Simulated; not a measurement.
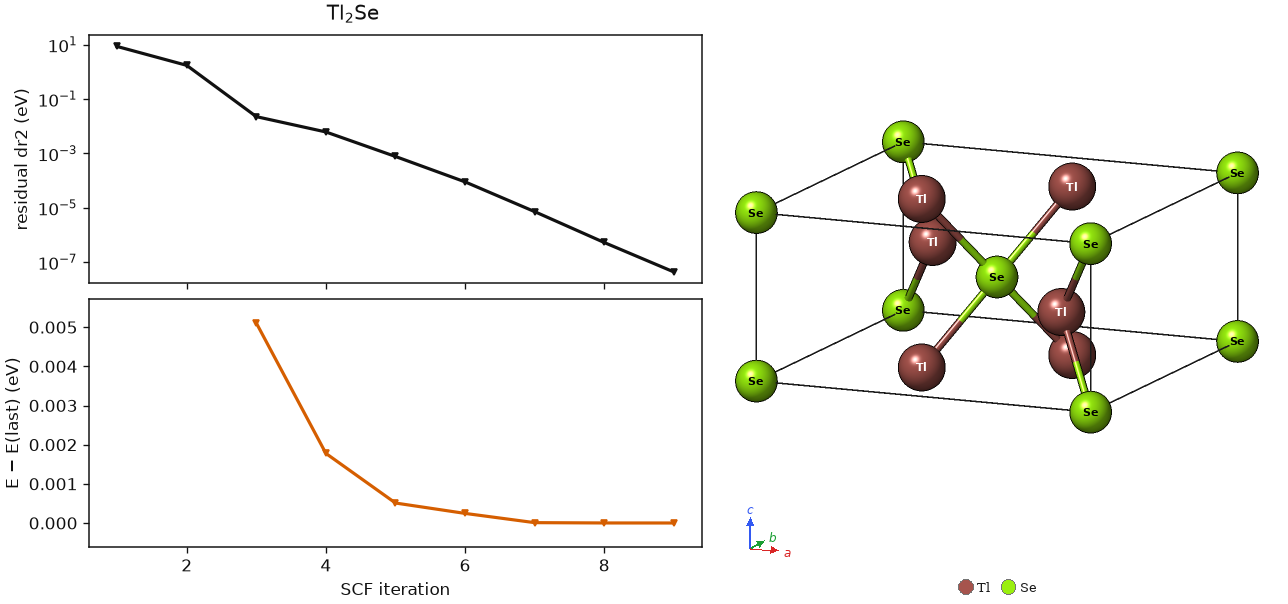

Beside the plot: the structure in its conventional cell.

The plot shows the SCF iterations of a calculation: density residual dr2, Harris–Foulkes energy less its last value. The first two energies lie far off the scale and aren't drawn.

Tl$_{2}$Se (6 atoms in the cell), run with an electronic-structure code.

```
crystal:
  lattice:
    - [9.1046144245, 0.0, 0.0]
    - [0.0, 9.1046144245, 0.0]
    - [0.0, 0.0, 4.2996017516]
  atoms:
    - { symbol: Tl, position: [0.3436539253, 0.3436539253, 0.0] }
    - { symbol: Tl, position: [0.1563460747, 0.8436539253, 0.5] }
    - { symbol: Tl, position: [0.6563460747, 0.6563460747, 0.0] }
    - { symbol: Tl, position: [0.8436539253, 0.1563460747, 0.5] }
    - { symbol: Se, position: [0.0, 0.0, 0.0] }
    - { symbol: Se, position: [0.5, 0.5, 0.5] }
basis:
  ecutwfc: 420
kpoints:
  mp_grid: { grid: [6, 6, 8] }
hamiltonian:
  xc: pbe
  hubbard: { sites: [{ species: Tl, l: p, u_eff: 40.0 }] }
scf:
  occupations: { method: gaussian, width: 0.1 }
  max_iter: 80
output:
  forces: true
  eigenvalues: true
  stress: true
```

Launched with:
```bash
dft run input.yaml --threads 1 --pin off --max-ram 2560MiB --backend cpu --events-out ev --progress --plain --runs-dir out
```

Q: Was self-consistency reached?

A: The run converged; it took 9 iterations. The residual falls at every step. From the first spectrum the program read the system as an insulator and chose the Resta preconditioner.

Q: Is anything amiss with this input?

A: The input holds a fault (an enormous or negative U). The SCF closed all the same, which doesn't make the results meaningful for the real system.

Timing: the run behind this (6 atoms in its input) took 82 s of wall time on one thread of Arm Neoverse V1, with a peak memory of 1.4 GiB. The host was shared, and the program was a development build.
